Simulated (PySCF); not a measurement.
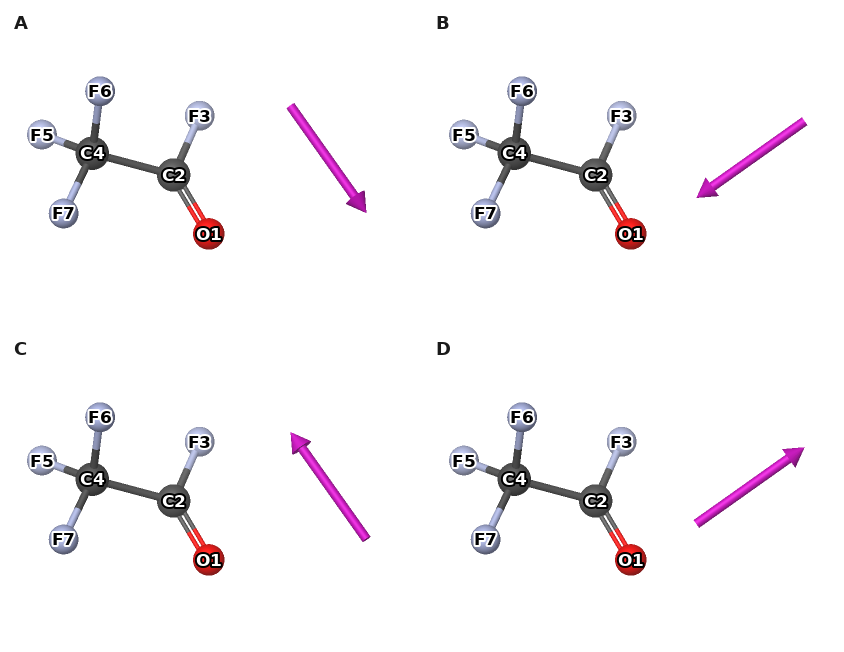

The same molecule four times, each with an arrow. Computed geometry: PBE0-D3(BJ)/def2-TZVP optimisation. No frequency run is at hand to confirm it as a minimum. Method: WP04/pcSseg-2 in chloroform (IEF-PCM) (PySCF 2.14.0).

Which arrow points along the dipole moment, from the negative to the positive end?

C. The dipole moment is 0.77 D; it points from the side of O1 to the side of F5 (the outermost atoms at the two ends).

The WP04/pcSseg-2 NMR shielding run behind this (7 atoms in its input) took 41 s of wall time on one thread of Arm Neoverse N1, with a peak memory of 0.96 GiB. The host was shared with other jobs, which can slow a run.
